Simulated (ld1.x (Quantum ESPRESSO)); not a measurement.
**Pseudopotential generation for Au: RRKJ, LDA (PW92)**

Task: generate the file, and judge it by its errors in other configurations, its logarithmic derivatives, its ghosts and its cutoff.

Method: ld1.x (Quantum ESPRESSO) 7.5, LDA (PW92), scalar-relativistic.

### 1 Starting point

The settings as typed:

```json
{"element": "gold (Au, Z = 79)", "type": "norm-conserving RRKJ (Kleinman–Bylander form)", "frozen core": "[Xe] 4f14", "valence charge": "11", "reference configuration": "5d10 6s1 6p0", "partial waves": "6p (bound, empty): rc 2.60 bohr; 5d (bound): rc 1.34 bohr; 6s (bound): rc 1.50 bohr", "local potential": "the s channel", "core correction": "a·sin(br)/r model core, default radius (core density twice the valence density)"}
```

The nodes and maxima of the atom's own shells, from an earlier all-electron run, set the scale for the radii.

All-electron outer shells of the reference configuration (LDA (PW92), scalar-relativistic, ld1.x):

```
shell  level (eV)  outermost node (bohr)  outermost maximum (bohr)
   4f      -81.58                      –                      0.37
   5p      -60.06                   0.52                      0.96
   5d       -7.12                   0.56                      1.21
   6s       -6.08                   1.11                      2.32
   6p       -0.88                   1.32                      3.51
```

### 2 The generation run

The input, Au.in:

```
 &input
   title='Au', zed=79., rel=1, dft='PW', iswitch=3,
   config='[Xe] 4f14 5d10 6s1 6p0',
   nld=3, rlderiv=2.85, eminld=-3.0, emaxld=5.0, deld=0.02
 /
 &inputp
   pseudotype=2, tm=.false., lloc=0,
   nlcc=.true.,
   file_pseudopw='Au.UPF', file_wfcaegen='ae.wfc', file_wfcncgen='nc.wfc', file_beta='beta', file_chi='chi'
 /
3
6P  2  1   0.00   0.00  2.60  2.60  0.0
5D  3  2  10.00   0.00  1.34  1.34  0.0
6S  1  0   1.00   0.00  1.50  1.50  0.0
 &test
   configts(1)='5d10 6s1 6p0'
 /
```

Run with:

```sh
$ ld1.x < Au.in > Au.out
```

The output, Au.out (without the banner and most projector matrices):

```text
     Program LD1 v.7.5
     --------------------------- All-electron run ----------------------------

     Au
     scalar relativistic calculation

     atomic number is 79.00
     dft =PW   lsd =0 sic =0 latt =0  beta=0.20 tr2=1.0E-14
     Exchange-correlation= PW
                           (   1   4   0   0   0   0   0)
     mesh =1279 r(mesh) = 100.03820 a.u. xmin = -7.00 dx = 0.01250
     1 Ry =  13.60569312 eV, c = 137.03599908

     n l     nl                  e(Ry)          e(Ha)          e(eV)
     1 0     1S 1( 2.00)     -5933.0776     -2966.5388    -80723.6326
     2 0     2S 1( 2.00)     -1046.9154      -523.4577    -14244.0102
     2 1     2P 1( 6.00)      -905.3116      -452.6558    -12317.3925
     3 0     3S 1( 2.00)      -247.0738      -123.5369     -3361.6107
     3 1     3P 1( 6.00)      -206.0129      -103.0064     -2802.9481
     4 0     4S 1( 2.00)       -53.5786       -26.7893      -728.9746
     4 1     4P 1( 6.00)       -40.1122       -20.0561      -545.7540
     3 2     3D 1(10.00)      -162.1069       -81.0534     -2205.5763
     5 0     5S 1( 2.00)        -7.9950        -3.9975      -108.7775
     5 1     5P 1( 6.00)        -4.4144        -2.2072       -60.0606
     4 2     4D 1(10.00)       -23.9508       -11.9754      -325.8666
     4 3     4F 1(14.00)        -5.9962        -2.9981       -81.5821
     5 2     5D 1(10.00)        -0.5230        -0.2615        -7.1158
     6 0     6S 1( 1.00)        -0.4471        -0.2235        -6.0828
     6 1     6P 1( 0.00)        -0.0648        -0.0324        -0.8820

     final scf error:  8.4E-15 reached in  42 iterations

     Etot =  -38002.725966 Ry,  -19001.362983 Ha, -517053.427328 eV

     Ekin =   42520.844689 Ry,   21260.422345 Ha,  578525.564174 eV
     Encl =  -94590.573415 Ry,  -47295.286707 Ha,-1286970.314209 eV
     Eh   =   14770.611465 Ry,    7385.305733 Ha,  200964.406832 eV
     Exc  =    -703.608706 Ry,    -351.804353 Ha,   -9573.084126 eV

     normalization and overlap integrals

     s(1S/1S) =  1.000000  <r> =   0.0169  <r2> =    0.0004  r(max) =   0.0104
     s(2S/2S) =  1.000000  <r> =   0.0712  <r2> =    0.0060  r(max) =   0.0604
     s(2P/2P) =  1.000000  <r> =   0.0643  <r2> =    0.0050  r(max) =   0.0501
     s(3S/3S) =  1.000000  <r> =   0.1840  <r2> =    0.0387  r(max) =   0.1704
     s(3P/3P) =  1.000000  <r> =   0.1852  <r2> =    0.0398  r(max) =   0.1683
     s(4S/4S) =  1.000000  <r> =   0.4073  <r2> =    0.1872  r(max) =   0.3841
     s(4P/4P) =  1.000000  <r> =   0.4339  <r2> =    0.2140  r(max) =   0.4038
     s(3D/3D) =  1.000000  <r> =   0.1677  <r2> =    0.0329  r(max) =   0.1378
     s(5S/5S) =  1.000000  <r> =   0.9258  <r2> =    0.9621  r(max) =   0.8441
     s(5P/5P) =  1.000000  <r> =   1.0720  <r2> =    1.3018  r(max) =   0.9565
     s(4D/4D) =  1.000000  <r> =   0.4586  <r2> =    0.2431  r(max) =   0.4088
     s(4F/4F) =  1.000000  <r> =   0.4987  <r2> =    0.3016  r(max) =   0.3746
     s(5D/5D) =  1.000000  <r> =   1.6213  <r2> =    3.1909  r(max) =   1.2129
     s(6S/6S) =  1.000000  <r> =   2.8370  <r2> =    9.2741  r(max) =   2.3234
     s(6P/6P) =  1.000000  <r> =   4.7729  <r2> =   27.6395  r(max) =   3.5098

     ------------------------ End of All-electron run ------------------------

     --------------------- Generating NC pseudopotential ---------------------

      Generating local pot.: lloc=0, matching radius rcloc =   1.5000

      Computing core charge for nlcc:

       r > 1.03 : true rho core
       r < 1.03 : rho core = a sin(br)/r    a=  20.47  b=   2.42

      Integrated core pseudo-charge :  13.28

      Wfc   6P  rcut= 2.600  Estimated cut-off energy=       25.16 Ry
      This function has    0 nodes for 0 < r <    2.600

      Wfc   5D  rcut= 1.324  Estimated cut-off energy=      131.66 Ry
      This function has    0 nodes for 0 < r <    1.324

     ------------------- End of pseudopotential generation -------------------

     [... the all-electron block is printed once more ...]


     Computing logarithmic derivative in   2.85571
     Computing logarithmic derivative in   2.85571
     Computing the partial wave expansion
       no projector for channel:   0
     R is outside the sphere for l=    1 j= 0.00
     R is outside the sphere for l=    2 j= 0.00

     ---------------------- Testing the pseudopotential ----------------------

     Au
     scalar relativistic calculation

     atomic number is 79.00   valence charge is 11.00
     dft =PW   lsd =0 sic =0 latt =0  beta=0.20 tr2=1.0E-14
     mesh =1279 r(mesh) = 100.03820 xmin = -7.00 dx = 0.01250

     n l     nl             e AE (Ry)        e PS (Ry)    De AE-PS (Ry)
     3 2     5D   1(10.00)       -0.52300       -0.52301        0.00000
     1 0     6S   1( 1.00)       -0.44708       -0.44707       -0.00001
     2 1     6P   1( 0.00)       -0.06483       -0.06483       -0.00000

     eps = 7.2E-15  iter = 15

     Etot =  -38002.725966 Ry,  -19001.362983 Ha, -517053.427328 eV
     Etotps =   -91.474297 Ry,     -45.737149 Ha,   -1244.571218 eV

     Ekin =      49.549258 Ry,      24.774629 Ha,     674.151993 eV
     Encl =     -59.011273 Ry,     -29.505637 Ha,    -802.889275 eV
     Ehrt =      64.078611 Ry,      32.039305 Ha,     871.833911 eV
     Ecxc =     -38.546320 Ry,     -19.273160 Ha,    -524.449400 eV
     (Ecc =     -23.453706 Ry,     -11.726853 Ha,    -319.103930 eV)
     Epseu=    -107.544572 Ry,     -53.772286 Ha,   -1463.218447 eV

     ---------------------- End of pseudopotential test ----------------------
```

It took 2.7 s on 1 thread of Intel Xeon 6975P-C, shared host. (Generation and the later configuration tests together.)

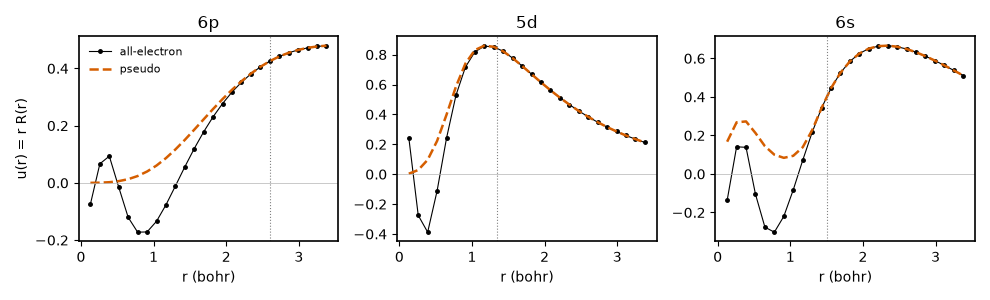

All-electron and pseudo partial waves (6p, 5d, 6s), with the matching radii dotted. The curves join 26 sampled radii, too few to resolve the innermost nodes.

### 3 Transferability test

The input, Au.test.in:

```
 &input
   title='Au', zed=79., rel=1, dft='PW', iswitch=2,
   config='[Xe] 4f14 5d10 6s1 6p0'
 /
 &test
   file_pseudo='Au.UPF', nconf=10,
   configts(1)='5d10 6s1 6p0',
   configts(2)='5d10 6s0 6p0',
   configts(3)='5d9 6s0 6p0',
   configts(4)='5d8 6s0 6p0',
   configts(5)='5d9 6s1 6p0',
   configts(6)='5d10 6s0 6p1',
   configts(7)='5d10 6s0.5 6p0',
   configts(8)='5d9 6s2 6p0',
   configts(9)='5d10 6s1 6p0', lsdts(9)=1,
   configts(10)='5d9 6s0 6p0', lsdts(10)=1
 /
```

Run with:

```sh
$ ld1.x < Au.test.in > Au.test.out
```

Au.test.out, the pseudopotential blocks, each with the warnings that came before it:

```text
     ---------------------- Testing the pseudopotential ----------------------

     Au
     scalar relativistic calculation

     atomic number is 79.00   valence charge is 11.00
     dft =PW   lsd =0 sic =0 latt =0  beta=0.20 tr2=1.0E-14
     mesh =1279 r(mesh) = 100.03820 xmin = -7.00 dx = 0.01250

     n l     nl             e AE (Ry)        e PS (Ry)    De AE-PS (Ry)
     3 2     5D   1(10.00)       -0.52300       -0.52301        0.00000
     1 0     6S   1( 1.00)       -0.44708       -0.44707       -0.00001
     2 1     6P   1( 0.00)       -0.06483       -0.06483       -0.00000

     eps = 7.1E-16  iter = 13

     Etot =  -38002.725966 Ry,  -19001.362983 Ha, -517053.427328 eV
     Etotps =   -91.474299 Ry,     -45.737150 Ha,   -1244.571247 eV

     Ekin =      49.549256 Ry,      24.774628 Ha,     674.151967 eV
     Encl =     -59.011273 Ry,     -29.505637 Ha,    -802.889272 eV
     Ehrt =      64.078611 Ry,      32.039305 Ha,     871.833916 eV
     Ecxc =     -38.546320 Ry,     -19.273160 Ha,    -524.449401 eV
     (Ecc =     -23.453706 Ry,     -11.726853 Ha,    -319.103930 eV)
     Epseu=    -107.544573 Ry,     -53.772286 Ha,   -1463.218457 eV

     ---------------------- End of pseudopotential test ----------------------

     ---------------------- Testing the pseudopotential ----------------------

     Au
     [...]
     n l     nl             e AE (Ry)        e PS (Ry)    De AE-PS (Ry)
     3 2     5D   1(10.00)       -1.14804       -1.14789       -0.00015
     1 0     6S   1( 0.00)       -0.99927       -1.00276        0.00349
     2 1     6P   1( 0.00)       -0.50587       -0.50671        0.00085

     eps = 6.2E-15  iter = 12

     Etot =  -38002.008095 Ry,  -19001.004048 Ha, -517043.660202 eV
     Etotps =   -90.755369 Ry,     -45.377685 Ha,   -1234.789704 eV
     dEtot_ae =       0.717871 Ry
     dEtot_ps =       0.718930 Ry,   Delta E=      -0.001060 Ry

     [...]
     ---------------------- End of pseudopotential test ----------------------

     ---------------------- Testing the pseudopotential ----------------------

     Au
     [...]
     n l     nl             e AE (Ry)        e PS (Ry)    De AE-PS (Ry)
     3 2     5D   1( 9.00)       -2.03069       -2.03956        0.00887  !
     1 0     6S   1( 0.00)       -1.70272       -1.77274        0.07002  !
     2 1     6P   1( 0.00)       -1.08879       -1.08729       -0.00150

     eps = 5.3E-15  iter = 18

     Etot =  -38000.427725 Ry,  -19000.213863 Ha, -517022.158170 eV
     Etotps =   -89.171077 Ry,     -44.585538 Ha,   -1213.234307 eV
     dEtot_ae =       2.298241 Ry
     dEtot_ps =       2.303223 Ry,   Delta E=      -0.004982 Ry

     [...]
     ---------------------- End of pseudopotential test ----------------------

     Warning: n=1, l=0 expected 0 nodes, found 1
     ---------------------- Testing the pseudopotential ----------------------

     Au
     [...]
     n l     nl             e AE (Ry)        e PS (Ry)    De AE-PS (Ry)
     3 2     5D   1( 8.00)       -3.00765       -3.03397        0.02632  !
     1 0     6S   1( 0.00)       -2.47611       -2.85547        0.37936  !
     2 1     6P   1( 0.00)       -1.75178       -1.74744       -0.00434

     eps = 2.3E-15  iter =  8

     Etot =  -37997.916235 Ry,  -18998.958117 Ha, -516987.987600 eV
     Etotps =   -86.642120 Ry,     -43.321060 Ha,   -1178.826095 eV
     dEtot_ae =       4.809731 Ry
     dEtot_ps =       4.832180 Ry,   Delta E=      -0.022448 Ry

     [...]
     ---------------------- End of pseudopotential test ----------------------

     ---------------------- Testing the pseudopotential ----------------------

     Au
     [...]
     n l     nl             e AE (Ry)        e PS (Ry)    De AE-PS (Ry)
     3 2     5D   1( 9.00)       -1.31801       -1.31006       -0.00795  !
     1 0     6S   1( 1.00)       -1.08212       -1.07794       -0.00418
     2 1     6P   1( 0.00)       -0.55864       -0.55499       -0.00365

     eps = 6.4E-15  iter = 13

     Etot =  -38001.816463 Ry,  -19000.908231 Ha, -517041.052908 eV
     Etotps =   -90.567545 Ry,     -45.283773 Ha,   -1232.234229 eV
     dEtot_ae =       0.909503 Ry
     dEtot_ps =       0.906754 Ry,   Delta E=       0.002749 Ry

     [...]
     ---------------------- End of pseudopotential test ----------------------

     ---------------------- Testing the pseudopotential ----------------------

     Au
     [...]
     n l     nl             e AE (Ry)        e PS (Ry)    De AE-PS (Ry)
     3 2     5D   1(10.00)       -0.67538       -0.67678        0.00140
     1 0     6S   1( 0.00)       -0.56207       -0.56437        0.00230
     2 1     6P   1( 1.00)       -0.14776       -0.14759       -0.00017

     eps = 7.5E-15  iter = 15

     Etot =  -38002.329336 Ry,  -19001.164668 Ha, -517048.030902 eV
     Etotps =   -91.076864 Ry,     -45.538432 Ha,   -1239.163857 eV
     dEtot_ae =       0.396630 Ry
     dEtot_ps =       0.397436 Ry,   Delta E=      -0.000806 Ry

     [...]
     ---------------------- End of pseudopotential test ----------------------

     ---------------------- Testing the pseudopotential ----------------------

     Au
     [...]
     n l     nl             e AE (Ry)        e PS (Ry)    De AE-PS (Ry)
     3 2     5D   1(10.00)       -0.82544       -0.82421       -0.00123
     1 0     6S   1( 0.50)       -0.71562       -0.71602        0.00040
     2 1     6P   1( 0.00)       -0.27428       -0.27448        0.00019

     eps = 1.0E-15  iter = 16

     Etot =  -38002.436120 Ry,  -19001.218060 Ha, -517049.483780 eV
     Etotps =   -91.184284 Ry,     -45.592142 Ha,   -1240.625390 eV
     dEtot_ae =       0.289845 Ry
     dEtot_ps =       0.290015 Ry,   Delta E=      -0.000170 Ry

     [...]
     ---------------------- End of pseudopotential test ----------------------

     ---------------------- Testing the pseudopotential ----------------------

     Au
     [...]
     n l     nl             e AE (Ry)        e PS (Ry)    De AE-PS (Ry)
     3 2     5D   1( 9.00)       -0.67313       -0.67203       -0.00110
     1 0     6S   1( 2.00)       -0.51123       -0.50742       -0.00382
     2 1     6P   1( 0.00)       -0.09118       -0.08958       -0.00159

     eps = 5.8E-15  iter = 18

     Etot =  -38002.607774 Ry,  -19001.303887 Ha, -517051.819249 eV
     Etotps =   -91.354749 Ry,     -45.677375 Ha,   -1242.944681 eV
     dEtot_ae =       0.118192 Ry
     dEtot_ps =       0.119550 Ry,   Delta E=      -0.001359 Ry

     [...]
     ---------------------- End of pseudopotential test ----------------------

     ---------------------- Testing the pseudopotential ----------------------

     Au
     [...]
     n l     nl             e AE (Ry)        e PS (Ry)    De AE-PS (Ry)
     3 2     5D   1( 5.00)       -0.53020       -0.53016       -0.00004
     1 0     6S   1( 1.00)       -0.46581       -0.46614        0.00033
     2 1     6P   1( 0.00)       -0.07735       -0.07744        0.00009
     3 2     5D   2( 5.00)       -0.51153       -0.51185        0.00032
     1 0     6S   2( 0.00)       -0.42301       -0.42274       -0.00027
     2 1     6P   2( 0.00)       -0.04835       -0.04821       -0.00013

     eps = 1.9E-15  iter = 16

     Etot =  -38002.736587 Ry,  -19001.368294 Ha, -517053.571842 eV
     Etotps =   -91.485080 Ry,     -45.742540 Ha,   -1244.717925 eV
     dEtot_ae =      -0.010622 Ry
     dEtot_ps =      -0.010781 Ry,   Delta E=       0.000159 Ry

     [...]
     ---------------------- End of pseudopotential test ----------------------

     ---------------------- Testing the pseudopotential ----------------------

     Au
     [...]
     n l     nl             e AE (Ry)        e PS (Ry)    De AE-PS (Ry)
     3 2     5D   1( 5.00)       -2.05150       -2.06109        0.00959  !
     1 0     6S   1( 0.00)       -1.71519       -1.78025        0.06506  !
     2 1     6P   1( 0.00)       -1.09633       -1.09533       -0.00101
     3 2     5D   2( 4.00)       -2.00814       -2.01616        0.00802  !
     1 0     6S   2( 0.00)       -1.68918       -1.76401        0.07483  !
     2 1     6P   2( 0.00)       -1.08058       -1.07858       -0.00200

     eps = 7.6E-15  iter = 18

     Etot =  -38000.438556 Ry,  -19000.219278 Ha, -517022.305531 eV
     Etotps =   -89.182306 Ry,     -44.591153 Ha,   -1213.387081 eV
     dEtot_ae =       2.287410 Ry
     dEtot_ps =       2.291994 Ry,   Delta E=      -0.004584 Ry

     [...]
     ---------------------- End of pseudopotential test ----------------------
```

The tests as a table, with energies relative to 5d10 6s1 6p0. Spin-polarised rows fill open shells by Hund's rule and count from the unpolarised reference. A star marks tests that logged a warning.

```tsv
valence configuration	charge	ΔE all-electron (eV)	error AE − PS (meV)
5d10 6s0 6p0	+1	9.767	-14
5d9 6s0 6p0	+2	31.269	-68
5d8 6s0 6p0 *	+3	65.440	-305
5d9 6s1 6p0	+1	12.374	+37
5d10 6s0 6p1	0	5.396	-11
5d10 6s0.5 6p0	+0.5	3.944	-2.3
5d9 6s2 6p0	0	1.608	-18
5d10 6s1 6p0 (spin-polarised)	0	-0.145	+2.2
5d9 6s0 6p0 (spin-polarised)	+2	31.122	-62
```

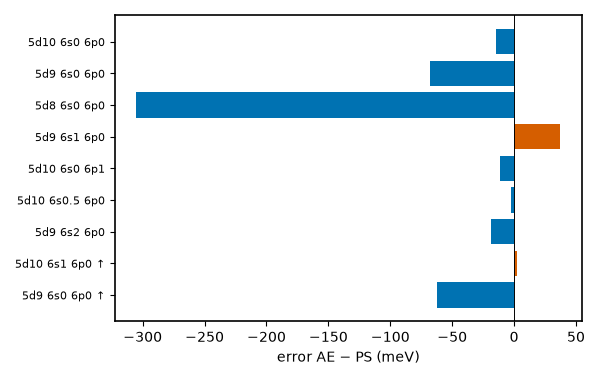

Error of the potential in each test configuration; ↑ marks spin-polarised tests.

### 4 Scattering by logarithmic derivatives

Taken from the files of the generation run. The phase is arctan(r·u′/u) with u = r·R, unwrapped, with energies in Ry. A pole is an energy at which the radial function vanishes at the test radius. The pseudo phase is shifted by a multiple of π to meet the all-electron one at the reference energy. Levels narrower than the energy grid can be missing from the poles. The last column is the largest difference on the grid between −1 and +1 Ry.

| channel | radius (bohr) | reference (Ry) | poles AE | poles PS | window around the reference with phases within 0.05 rad (Ry) | largest difference near zero (rad) |
| --- | --- | --- | --- | --- | --- | --- |
| s | 2.86 | -0.45 | 0.87 | -0.01, 1.16 | below -0.1 | 3.098 |
| p | 2.86 | -0.06 | 2.31 | 2.23 | below 4.8 | 0.008 |
| d | 2.86 | -0.52 | -0.31, 4.80 | -0.31 | below 1.4 | 0.011 |

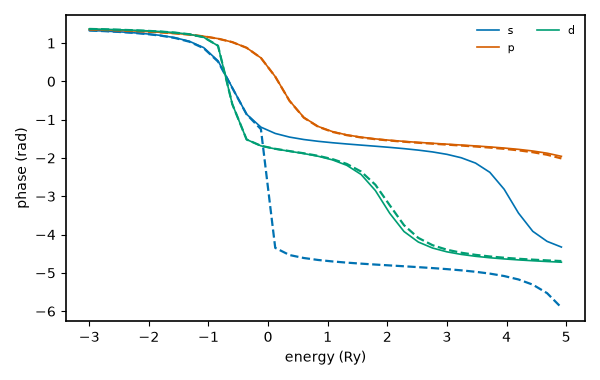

Phases by channel: all-electron solid, pseudo dashed.

### 5 Cutoff and ghost test in a Bessel basis

A separate test, outside the generator: the pseudo-atom's Hamiltonian at the reference potential is diagonalised in spherical Bessel functions j_l(qr) that vanish at 20 bohr, with q² up to the cutoff.

All-electron valence levels (Ry): 6p -0.0648, 5d -0.5230, 6s -0.4471. The lowest levels of each channel (Ry) by cutoff; the last column sums, over occupied levels, occupation times the distance from the level at 400 Ry. A positive value at high cutoff is not a bound level.

```tsv
cutoff (Ry)	p #1	d #1	s #1	f #1	Σ f·Δε (mRy)
8	-0.0626	0.0613	-0.3782	0.1160	5912.7
15	-0.0648	-0.0630	-0.3869	0.1160	4661.3
30	-0.0648	-0.4815	-0.4304	0.1160	433.3
45	-0.0648	-0.5024	-0.4331	0.1160	221.1
60	-0.0648	-0.5097	-0.4333	0.1160	147.9
90	-0.0648	-0.5221	-0.4434	0.1160	13.6
100	-0.0648	-0.5228	-0.4454	0.1160	5.1
140	-0.0648	-0.5230	-0.4465	0.1160	1.6
160	-0.0648	-0.5231	-0.4468	0.1160	0.6
200	-0.0648	-0.5231	-0.4469	0.1160	0.5
400	-0.0648	-0.5231	-0.4471	0.1160	0.0
```

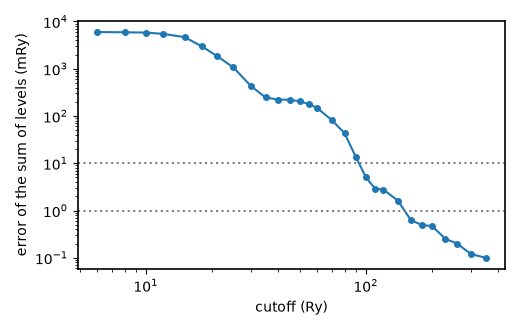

Occupation-weighted error of the valence levels against the cutoff; the dotted lines mark 10 and 1 mRy.

The sum stays within 10 mRy from 100 Ry and within 1 mRy from 160 Ry. The sum leaves out empty levels, which can need more. Ghost test: no level below the all-electron spectrum of its channel (p, d, s, f tested).

### 6 What came out

```
                                                quantity                                                                     value
               cutoffs for 10 and 1 mRy, occupied levels                                                         100 Ry and 160 Ry
                                            bound ghosts  none below the valence levels; a pole at negative energy in s is suspect
         largest test error (AE − PS), unpolarised tests                    -305 meV, for 5d8 6s0 6p0 (this test logged a warning)
largest phase difference near zero energy, channels read                                                                 3.098 rad
```

The worst unpolarised test, 5d8 6s0 6p0, is off by 305 meV on 65.4 eV; by total energies transferability rates as poor. That test lies far up in energy; among those under 40 eV, nearer to bonding, the largest error is 68 meV. The potential is hard: the looser tolerance needs 100 Ry. The slowest occupied level is 6s: taken alone it needs 140 Ry to come within 1 mRy, against 90 Ry for 5d. The ghost test, which looks below the valence levels, finds nothing, but the pseudo curve has an extra pole at negative energy (s at -0.01 Ry): a spurious bound state among the atom's levels is likely, and the file can't be cleared. Near zero energy the largest phase difference among the channels read is 3.10 rad, in the s channel. A step near π is an extra or missing state, not a misfit of shape. The pseudo curves have a pole with no partner nearby in the atom's: s at -0.01 Ry. These are tests on the free atom; a crystal test is still owed.
